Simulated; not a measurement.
# BH7O2Si: reaction (ligand exchange), part 2 of 4

Aim: the minimum-energy path and barrier of the reaction (ligand exchange). The ends are relaxed first, then joined by a nudged elastic band. Meant to form: B1–Si7, H11–H2; to break: B1–H2, H11–Si7. The start is a guess near the saddle point, from which both ends are pulled out.

RKS CAM-B3LYP/def2-SVP. Earlier steps stand in the parts before.

### 5 The log goes on: end point A relaxed

The log, continued:

```text
these checks for a lower state are left out or cut short: starts, cluster_reference, orbital_swaps, neighbouring_geometries, increment
1003 factors; integrals over basis functions are off by at most 4.3e-4 eV
343 factors; integrals over basis functions are off by at most 1.4e-6 eV
mean field -12756.39238562 eV, -468.7887735782 hartree, gradient 1.3e-5 eV, S^2 0.000000; 0 other end points of the search recorded, 0 dependent functions left out
the calculation of the forces begins
reference -12756.39252069 eV, -468.7887785421 hartree; 21, 21 occupied and 74, 74 virtual orbitals, 1003 factors
relax step  15: F+E_penalty+E_count = -12756.39238562 eV  Δ(F+E_penalty+E_count) = +1.118e-3 eV  max|allowed force component| = 4.045e-1 eV/Å  Δτ_max = 0.0976 Å  (28 SCF iters, rejected (line search))
these checks for a lower state are left out or cut short: starts, cluster_reference, orbital_swaps, neighbouring_geometries, increment
1003 factors; integrals over basis functions are off by at most 4.3e-4 eV
343 factors; integrals over basis functions are off by at most 1.4e-6 eV
mean field -12756.39476984 eV, -468.7888611966 hartree, gradient 1.3e-5 eV, S^2 0.000000; 0 other end points of the search recorded, 0 dependent functions left out
the calculation of the forces begins
reference -12756.39490472 eV, -468.7888661535 hartree; 21, 21 occupied and 74, 74 virtual orbitals, 1003 factors
relax step  16: F+E_penalty+E_count = -12756.39476984 eV  Δ(F+E_penalty+E_count) = -1.266e-3 eV  max|allowed force component| = 2.047e-2 eV/Å  Δτ_max = 0.0477 Å  (29 SCF iters, accepted)
these checks for a lower state are left out or cut short: starts, cluster_reference, orbital_swaps, neighbouring_geometries, increment
1003 factors; integrals over basis functions are off by at most 4.3e-4 eV
343 factors; integrals over basis functions are off by at most 1.4e-6 eV
mean field -12756.39621713 eV, -468.7889143837 hartree, gradient 2.3e-5 eV, S^2 0.000000; 0 other end points of the search recorded, 0 dependent functions left out
the calculation of the forces begins
reference -12756.39635268 eV, -468.7889193650 hartree; 21, 21 occupied and 74, 74 virtual orbitals, 1003 factors
relax step  17: F+E_penalty+E_count = -12756.39621713 eV  Δ(F+E_penalty+E_count) = -1.447e-3 eV  max|allowed force component| = 8.159e-2 eV/Å  Δτ_max = 0.0975 Å  (28 SCF iters, accepted)
these checks for a lower state are left out or cut short: starts, cluster_reference, orbital_swaps, neighbouring_geometries, increment
1003 factors; integrals over basis functions are off by at most 3.9e-4 eV
343 factors; integrals over basis functions are off by at most 1.2e-6 eV
mean field evaluation 128: about -12756.3710 eV, gradient 1.5e-1 eV
mean field -12756.39699855 eV, -468.7889431004 hartree, gradient 9.9e-6 eV, S^2 0.000000; 0 other end points of the search recorded, 0 dependent functions left out
the calculation of the forces begins
reference -12756.39713497 eV, -468.7889481137 hartree; 21, 21 occupied and 74, 74 virtual orbitals, 1003 factors
relax step  18: F+E_penalty+E_count = -12756.39699855 eV  Δ(F+E_penalty+E_count) = -7.814e-4 eV  max|allowed force component| = 1.875e-1 eV/Å  Δτ_max = 0.1463 Å  (29 SCF iters, accepted)
these checks for a lower state are left out or cut short: starts, cluster_reference, orbital_swaps, neighbouring_geometries, increment
1003 factors; integrals over basis functions are off by at most 3.8e-4 eV
343 factors; integrals over basis functions are off by at most 1.2e-6 eV
mean field -12756.39925008 eV, -468.7890258425 hartree, gradient 2.4e-5 eV, S^2 0.000000; 0 other end points of the search recorded, 0 dependent functions left out
the calculation of the forces begins
reference -12756.39938654 eV, -468.7890308573 hartree; 21, 21 occupied and 74, 74 virtual orbitals, 1003 factors
relax step  19: F+E_penalty+E_count = -12756.39925008 eV  Δ(F+E_penalty+E_count) = -2.252e-3 eV  max|allowed force component| = 1.809e-1 eV/Å  Δτ_max = 0.0626 Å  (29 SCF iters, accepted)
these checks for a lower state are left out or cut short: starts, cluster_reference, orbital_swaps, neighbouring_geometries, increment
1003 factors; integrals over basis functions are off by at most 3.5e-4 eV
343 factors; integrals over basis functions are off by at most 1.1e-6 eV
mean field -12756.40229251 eV, -468.7891376496 hartree, gradient 2.3e-5 eV, S^2 0.000000; 0 other end points of the search recorded, 0 dependent functions left out
the calculation of the forces begins
reference -12756.40242940 eV, -468.7891426804 hartree; 21, 21 occupied and 74, 74 virtual orbitals, 1003 factors
relax step  20: F+E_penalty+E_count = -12756.40229251 eV  Δ(F+E_penalty+E_count) = -3.042e-3 eV  max|allowed force component| = 9.148e-3 eV/Å  Δτ_max = 0.0936 Å  (28 SCF iters, accepted)
these checks for a lower state are left out or cut short: starts, cluster_reference, orbital_swaps, neighbouring_geometries, increment
1003 factors; integrals over basis functions are off by at most 3.4e-4 eV
343 factors; integrals over basis functions are off by at most 1.2e-6 eV
mean field -12756.40244360 eV, -468.7891432021 hartree, gradient 1.3e-5 eV, S^2 0.000000; 0 other end points of the search recorded, 0 dependent functions left out
the calculation of the forces begins
reference -12756.40258211 eV, -468.7891482923 hartree; 21, 21 occupied and 74, 74 virtual orbitals, 1003 factors
relax step  21: F+E_penalty+E_count = -12756.40244360 eV  Δ(F+E_penalty+E_count) = -1.511e-4 eV  max|allowed force component| = 2.887e-1 eV/Å  Δτ_max = 0.1738 Å  (29 SCF iters, accepted)
these checks for a lower state are left out or cut short: starts, cluster_reference, orbital_swaps, neighbouring_geometries, increment
1003 factors; integrals over basis functions are off by at most 3.3e-4 eV
343 factors; integrals over basis functions are off by at most 1.1e-6 eV
mean field evaluation 160: about -12756.4046 eV, gradient 1.1e-5 eV
mean field -12756.40463520 eV, -468.7892237421 hartree, gradient 1.1e-5 eV, S^2 0.000000; 0 other end points of the search recorded, 0 dependent functions left out
the calculation of the forces begins
reference -12756.40477353 eV, -468.7892288257 hartree; 21, 21 occupied and 74, 74 virtual orbitals, 1003 factors
relax step  22: F+E_penalty+E_count = -12756.40463520 eV  Δ(F+E_penalty+E_count) = -2.192e-3 eV  max|allowed force component| = 8.070e-2 eV/Å  Δτ_max = 0.0097 Å  (25 SCF iters, accepted)
these checks for a lower state are left out or cut short: starts, cluster_reference, orbital_swaps, neighbouring_geometries, increment
1003 factors; integrals over basis functions are off by at most 3.5e-4 eV
343 factors; integrals over basis functions are off by at most 1.2e-6 eV
mean field -12756.40616007 eV, -468.7892797801 hartree, gradient 2.3e-5 eV, S^2 0.000000; 0 other end points of the search recorded, 0 dependent functions left out
the calculation of the forces begins
reference -12756.40629853 eV, -468.7892848682 hartree; 21, 21 occupied and 74, 74 virtual orbitals, 1003 factors
relax step  23: F+E_penalty+E_count = -12756.40616007 eV  Δ(F+E_penalty+E_count) = -1.525e-3 eV  max|allowed force component| = 1.531e-2 eV/Å  Δτ_max = 0.0747 Å  (28 SCF iters, accepted)
1003 factors; integrals over basis functions are off by at most 3.5e-4 eV
343 factors; integrals over basis functions are off by at most 1.2e-6 eV
mean field -12756.40616007 eV, -468.7892797801 hartree, gradient 2.3e-5 eV, S^2 0.000000; 1 other end points of the search recorded, 0 dependent functions left out
the calculation of the forces begins
reference -12756.40629853 eV, -468.7892848682 hartree; 21, 21 occupied and 74, 74 virtual orbitals, 1003 factors
Total energy: -12756.40629853 eV, -468.7892848682 hartree
Atom 0 at     0.061222    -0.997433    -0.451748 Å, force    -0.005934    -0.000439     0.001445 eV/Å
Atom 1 at    -0.496155    -2.066299    -0.310101 Å, force     0.000097    -0.002019    -0.007317 eV/Å
Atom 2 at     1.341827    -0.909511    -0.870083 Å, force     0.000423     0.000376     0.002800 eV/Å
Atom 3 at     1.750369    -1.764360    -1.034582 Å, force    -0.002347     0.000517    -0.000289 eV/Å
Atom 4 at    -0.585569     0.165743    -0.192701 Å, force     0.013500     0.000586     0.001348 eV/Å
Atom 5 at    -1.495555     0.043401     0.094556 Å, force    -0.006667    -0.004494     0.001506 eV/Å
Atom 6 at    -0.050714     2.889933     1.292031 Å, force     0.002593     0.015310     0.005625 eV/Å
Atom 7 at     0.097724     4.168673     2.045797 Å, force    -0.002377    -0.003748    -0.004252 eV/Å
Atom 8 at     0.646660     3.016050    -0.010784 Å, force     0.001307    -0.000496    -0.005561 eV/Å
Atom 9 at    -1.504938     2.648907     1.084966 Å, force    -0.002058    -0.002854     0.000659 eV/Å
Atom 10 at     0.535330     1.794596     2.106047 Å, force     0.001463    -0.002738     0.004035 eV/Å
Dipole moment:    -0.169054    -0.523175    -0.029994 e Å
```

It took 29 s on 4 threads of Arm Neoverse V1, shared host; peak memory 0.22 GiB.

Relaxation path:

| step | energy from step 1 (eV) | largest force component (eV/Å) |
| --- | --- | --- |
| 1 | 0.0000 | 0.5865 |
| 2 | -0.1342 | 0.5606 |
| 3 | -0.1922 | 0.3707 |
| 4 | -0.2344 | 0.2574 |
| 5x | -0.2155 | 1.3760 |
| 6 | -0.2484 | 0.1695 |
| 7 | -0.2579 | 0.1383 |
| 8 | -0.2643 | 0.2221 |
| 9 | -0.2687 | 0.2195 |
| 10 | -0.2725 | 0.0273 |
| 11 | -0.2734 | 0.2556 |
| 12 | -0.2768 | 0.1146 |
| 13 | -0.2788 | 0.1256 |
| 14x | -0.2785 | 0.3946 |
| 15x | -0.2777 | 0.4045 |
| 16 | -0.2800 | 0.0205 |
| 17 | -0.2815 | 0.0816 |
| 18 | -0.2823 | 0.1875 |
| 19 | -0.2845 | 0.1809 |
| 20 | -0.2876 | 0.0091 |
| 21 | -0.2877 | 0.2887 |
| 22 | -0.2899 | 0.0807 |
| 23 | -0.2914 | 0.0153 |

Step 1 is the start. 3 steps were tried and not accepted (5, 14, 15; marked x where the table lists them).

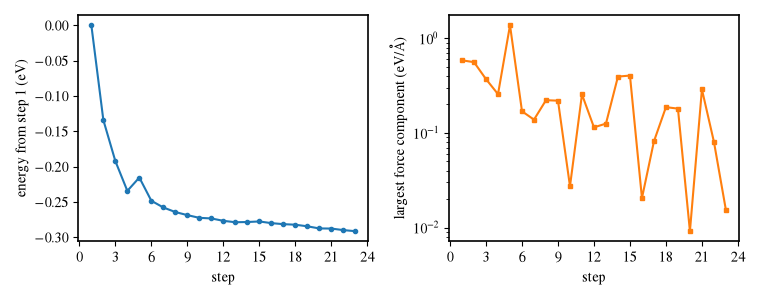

Energy and largest force along the relaxation.

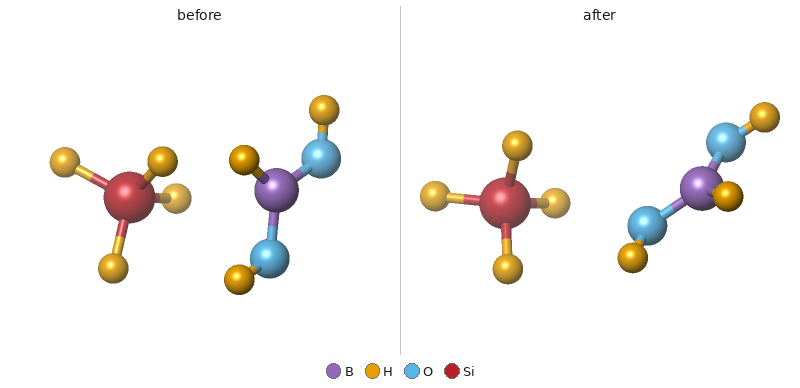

The structure before (left) and after (right), drawn at the same scale.

After: Bond lengths: B1–H2 1.214 Å, B1–O3 1.350 Å, O3–H4 0.962 Å, B1–O5 1.356 Å, O5–H6 0.962 Å, Si7–H8 1.492 Å, Si7–H9 1.483 Å, Si7–H10 1.489 Å, Si7–H11 1.485 Å. Angles: H2–B1–O3 121.9°, H2–B1–O5 120.9°, O3–B1–O5 117.1°, B1–O3–H4 113.5°, B1–O5–H6 113.5°, H8–Si7–H9 108.9°, H8–Si7–H10 107.8°, H8–Si7–H11 108.4°, H9–Si7–H10 110.5°, H9–Si7–H11 111.0°, H10–Si7–H11 110.0°.

### 6 Pulling towards end B

Springs on the bonds that form and break draw the guess towards this end; the thresholds are loose.

Input file input.yaml:

```yaml
crystal:
  periodic: [false, false, false]
  atoms:
    - { symbol: B, position_ang: [0.0, 0.0, 0.0] }
    - { symbol: H, position_ang: [0.0, 0.0, 1.54] }
    - { symbol: O, position_ang: [1.2211, 0.0, -0.705] }
    - { symbol: H, position_ang: [1.5209, -0.9519, -0.8599] }
    - { symbol: O, position_ang: [-1.2211, 0.0, -0.705] }
    - { symbol: H, position_ang: [-1.7308, -0.8467, -0.4965] }
    - { symbol: Si, position_ang: [0.1008, 2.1328, 0.7095] }
    - { symbol: H, position_ang: [0.6771, 2.1737, 2.0503] }
    - { symbol: H, position_ang: [0.9351, 2.9107, -0.2019] }
    - { symbol: H, position_ang: [-1.2441, 2.7001, 0.741] }
    - { symbol: H, position_ang: [0.0412, 0.871, 1.6809] }
basis:
  gaussian: { orbitals: def2-SVP }
hamiltonian:
  xc: cam_b3lyp
relax:
  f_tol: 0.15
  max_steps: 25
  restrain:
    - { distance: [0, 6], at: 1.95, k: 30.0 }
    - { distance: [10, 1], at: 0.66, k: 30.0 }
    - { distance: [0, 1], at: 2.39, k: 30.0 }
    - { distance: [10, 6], at: 2.66, k: 30.0 }
```

Launch:

```bash
$ dft run input.yaml --threads 4 --pin off --max-ram 5120MiB --backend cpu --events-out ev --progress --plain --runs-dir out
```

Log, cut to the lines that bear on the results:

```text
Warning: RAYON_NUM_THREADS=4 ignored (pool sized by the plan → 4); use --threads N
[...]
[... 1 set-up line as earlier in the session ...]
[...]
1002 factors; integrals over basis functions are off by at most 4.8e-4 eV
342 factors; integrals over basis functions are off by at most 8.8e-7 eV
[...]
mean field -12750.55440193 eV, -468.5742316346 hartree, gradient 4.1e-5 eV, S^2 0.000000; 0 other end points of the search recorded, 0 dependent functions left out
[...]
  distance B 0 - Si 6 = 1.9776 Å
  distance H 10 - H 1 = 0.7191 Å
  distance B 0 - H 1 = 2.3995 Å
  distance H 10 - Si 6 = 2.6707 Å
[...]
1002 factors; integrals over basis functions are off by at most 4.9e-4 eV
342 factors; integrals over basis functions are off by at most 9.4e-7 eV
mean field -12755.48136337 eV, -468.7552941282 hartree, gradient 1.8e-5 eV, S^2 0.000000; 0 other end points of the search recorded, 0 dependent functions left out
```

### 7 The log goes on: pulled along the bonds that form and break, towards end B

The log, continued:

```text
the calculation of the forces begins
reference -12755.48148660 eV, -468.7552986567 hartree; 21, 21 occupied and 74, 74 virtual orbitals, 1002 factors
relax step  10: F+E_penalty+E_count = -12755.48136337 eV  Δ(F+E_penalty+E_count) = -1.374e-2 eV  max|allowed force component| = 1.139e0 eV/Å  E_restraint = 0.06522613 eV  max|allowed force component, restraints' pulls added| = 7.910e-2 eV/Å  Δτ_max = 0.1341 Å  (28 SCF iters, accepted)
  distance B 0 - Si 6 = 1.9763 Å
  distance H 10 - H 1 = 0.7190 Å
  distance B 0 - H 1 = 2.3991 Å
  distance H 10 - Si 6 = 2.6696 Å
these checks for a lower state are left out or cut short: starts, cluster_reference, orbital_swaps, neighbouring_geometries, increment
1002 factors; integrals over basis functions are off by at most 5.0e-4 eV
342 factors; integrals over basis functions are off by at most 1.0e-6 eV
mean field -12755.51169258 eV, -468.7564087061 hartree, gradient 2.4e-5 eV, S^2 0.000000; 0 other end points of the search recorded, 0 dependent functions left out
the calculation of the forces begins
reference -12755.51181655 eV, -468.7564132617 hartree; 21, 21 occupied and 74, 74 virtual orbitals, 1002 factors
relax step  11: F+E_penalty+E_count = -12755.51169258 eV  Δ(F+E_penalty+E_count) = -3.033e-2 eV  max|allowed force component| = 1.042e0 eV/Å  E_restraint = 0.10975744 eV  max|allowed force component, restraints' pulls added| = 1.122e0 eV/Å  Δτ_max = 0.1946 Å  (28 SCF iters, rejected (line search))
  distance B 0 - Si 6 = 1.9750 Å
  distance H 10 - H 1 = 0.7389 Å
  distance B 0 - H 1 = 2.4095 Å
  distance H 10 - Si 6 = 2.6697 Å
these checks for a lower state are left out or cut short: starts, cluster_reference, orbital_swaps, neighbouring_geometries, increment
1002 factors; integrals over basis functions are off by at most 4.9e-4 eV
342 factors; integrals over basis functions are off by at most 9.5e-7 eV
mean field evaluation 96: about -12755.4842 eV, gradient 1.5e-5 eV
mean field -12755.48420575 eV, -468.7553985836 hartree, gradient 1.5e-5 eV, S^2 0.000000; 0 other end points of the search recorded, 0 dependent functions left out
the calculation of the forces begins
reference -12755.48432937 eV, -468.7554031266 hartree; 21, 21 occupied and 74, 74 virtual orbitals, 1002 factors
relax step  12: F+E_penalty+E_count = -12755.48420575 eV  Δ(F+E_penalty+E_count) = -2.842e-3 eV  max|allowed force component| = 1.164e0 eV/Å  E_restraint = 0.06097467 eV  max|allowed force component, restraints' pulls added| = 1.587e-1 eV/Å  Δτ_max = 0.0949 Å  (28 SCF iters, accepted)
  distance B 0 - Si 6 = 1.9752 Å
  distance H 10 - H 1 = 0.7180 Å
  distance B 0 - H 1 = 2.3927 Å
  distance H 10 - Si 6 = 2.6676 Å
these checks for a lower state are left out or cut short: starts, cluster_reference, orbital_swaps, neighbouring_geometries, increment
1002 factors; integrals over basis functions are off by at most 4.9e-4 eV
342 factors; integrals over basis functions are off by at most 9.8e-7 eV
mean field -12755.49675070 eV, -468.7558596021 hartree, gradient 1.5e-5 eV, S^2 0.000000; 0 other end points of the search recorded, 0 dependent functions left out
the calculation of the forces begins
reference -12755.49687448 eV, -468.7558641509 hartree; 21, 21 occupied and 74, 74 virtual orbitals, 1002 factors
relax step  13: F+E_penalty+E_count = -12755.49675070 eV  Δ(F+E_penalty+E_count) = -1.254e-2 eV  max|allowed force component| = 1.123e0 eV/Å  E_restraint = 0.07146913 eV  max|allowed force component, restraints' pulls added| = 2.301e-1 eV/Å  Δτ_max = 0.0955 Å  (28 SCF iters, accepted)
  distance B 0 - Si 6 = 1.9748 Å
  distance H 10 - H 1 = 0.7224 Å
  distance B 0 - H 1 = 2.4019 Å
  distance H 10 - Si 6 = 2.6708 Å
these checks for a lower state are left out or cut short: starts, cluster_reference, orbital_swaps, neighbouring_geometries, increment
1002 factors; integrals over basis functions are off by at most 4.9e-4 eV
342 factors; integrals over basis functions are off by at most 9.7e-7 eV
mean field -12755.48974701 eV, -468.7556022213 hartree, gradient 1.4e-5 eV, S^2 0.000000; 0 other end points of the search recorded, 0 dependent functions left out
the calculation of the forces begins
reference -12755.48987068 eV, -468.7556067661 hartree; 21, 21 occupied and 74, 74 virtual orbitals, 1002 factors
relax step  14: F+E_penalty+E_count = -12755.48974701 eV  Δ(F+E_penalty+E_count) = +7.004e-3 eV  max|allowed force component| = 1.254e0 eV/Å  E_restraint = 0.06481367 eV  max|allowed force component, restraints' pulls added| = 9.202e-2 eV/Å  Δτ_max = 0.0496 Å  (29 SCF iters, rejected (line search))
  distance B 0 - Si 6 = 1.9750 Å
  distance H 10 - H 1 = 0.7194 Å
  distance B 0 - H 1 = 2.3996 Å
  distance H 10 - Si 6 = 2.6689 Å
these checks for a lower state are left out or cut short: starts, cluster_reference, orbital_swaps, neighbouring_geometries, increment
1002 factors; integrals over basis functions are off by at most 4.9e-4 eV
342 factors; integrals over basis functions are off by at most 9.8e-7 eV
mean field -12755.48952276 eV, -468.7555939800 hartree, gradient 1.4e-5 eV, S^2 0.000000; 0 other end points of the search recorded, 0 dependent functions left out
the calculation of the forces begins
reference -12755.48964641 eV, -468.7555985242 hartree; 21, 21 occupied and 74, 74 virtual orbitals, 1002 factors
relax step  15: F+E_penalty+E_count = -12755.48952276 eV  Δ(F+E_penalty+E_count) = +7.228e-3 eV  max|allowed force component| = 1.215e0 eV/Å  E_restraint = 0.06255893 eV  max|allowed force component, restraints' pulls added| = 1.479e-2 eV/Å  Δτ_max = 0.0248 Å  (30 SCF iters, accepted)
  distance B 0 - Si 6 = 1.9757 Å
  distance H 10 - H 1 = 0.7182 Å
  distance B 0 - H 1 = 2.3975 Å
  distance H 10 - Si 6 = 2.6686 Å
1002 factors; integrals over basis functions are off by at most 4.9e-4 eV
342 factors; integrals over basis functions are off by at most 9.8e-7 eV
mean field evaluation 128: about -12755.4895 eV, gradient 4.2e-2 eV
mean field -12755.48952276 eV, -468.7555939800 hartree, gradient 1.4e-5 eV, S^2 0.000000; 1 other end points of the search recorded, 0 dependent functions left out
the calculation of the forces begins
reference -12755.48964641 eV, -468.7555985242 hartree; 21, 21 occupied and 74, 74 virtual orbitals, 1002 factors
Total energy: -12755.48964641 eV, -468.7555985242 hartree
Atom 0 at     0.094004     0.451762    -0.288719 Å, force     0.039624    -0.645634    -0.533119 eV/Å
Atom 1 at    -0.643189    -0.002093     1.946983 Å, force    -1.145399    -0.960631    -0.811162 eV/Å
Atom 2 at     1.267027    -0.175539    -0.584659 Å, force    -0.003336     0.003029     0.004736 eV/Å
Atom 3 at     1.187204    -1.056842    -0.972481 Å, force     0.000163    -0.001197    -0.001396 eV/Å
Atom 4 at    -1.125459    -0.109402    -0.527005 Å, force    -0.000658     0.000141    -0.001365 eV/Å
Atom 5 at    -1.111322    -0.992008    -0.919876 Å, force    -0.000173    -0.001214    -0.000898 eV/Å
Atom 6 at     0.183288     2.253822     0.516224 Å, force     0.070417     0.871787     0.123888 eV/Å
Atom 7 at     1.214883     2.296171     1.593973 Å, force     0.000835     0.001251     0.001915 eV/Å
Atom 8 at     0.558693     3.294014    -0.491321 Å, force     0.000743    -0.001473     0.001034 eV/Å
Atom 9 at    -1.123605     2.656205     1.109804 Å, force    -0.000160     0.002299     0.000941 eV/Å
Atom 10 at    -0.201326     0.373609     2.370476 Å, force     1.037945     0.731643     1.215427 eV/Å
Dipole moment:    -0.038540    -0.729147    -0.281009 e Å
```

Run time: 20 s. Hardware: 4 threads of Arm Neoverse V1, shared host; peak memory 0.22 GiB.

The steps of the relaxation:

| step | energy from step 1 (eV) | largest force component (eV/Å) |
| --- | --- | --- |
| 1 | 0.0000 | 4.4496 |
| 2 | -1.5591 | 6.9246 |
| 3 | -2.7559 | 5.4708 |
| 4 | -3.6573 | 3.4504 |
| 5 | -4.2898 | 2.0845 |
| 6 | -4.6605 | 1.2678 |
| 7 | -4.7226 | 2.1157 |
| 8 | -4.8663 | 1.4545 |
| 9 | -4.9132 | 1.2421 |
| 10 | -4.9270 | 1.1392 |
| 11x | -4.9573 | 1.0415 |
| 12 | -4.9298 | 1.1641 |
| 13 | -4.9423 | 1.1226 |
| 14x | -4.9353 | 1.2542 |
| 15 | -4.9351 | 1.2154 |

Step 1 is the start. 2 steps were tried and not accepted (11, 14; marked x where the table lists them). Energies and forces in the table leave out the springs, which the log lists apart; the run stops on the force with the springs' pull added.

After: Bond lengths: B1–O3 1.363 Å, O3–H4 0.966 Å, B1–O5 1.363 Å, O5–H6 0.966 Å, B1–Si7 1.976 Å, Si7–H8 1.492 Å, Si7–H9 1.496 Å, Si7–H10 1.491 Å, H2–H11 0.718 Å. Angles: B1–O3–H4 115.8°, O3–B1–O5 122.9°, O3–B1–Si7 118.0°, O5–B1–Si7 119.1°, B1–O5–H6 115.7°, B1–Si7–H8 110.6°, B1–Si7–H9 111.8°, B1–Si7–H10 111.6°, H8–Si7–H9 107.0°, H8–Si7–H10 108.1°, H9–Si7–H10 107.5°.

Pairs that crossed the distance rule for bonds on the way: moved apart Si7–H11.

(Continued in part 3 of 4.)
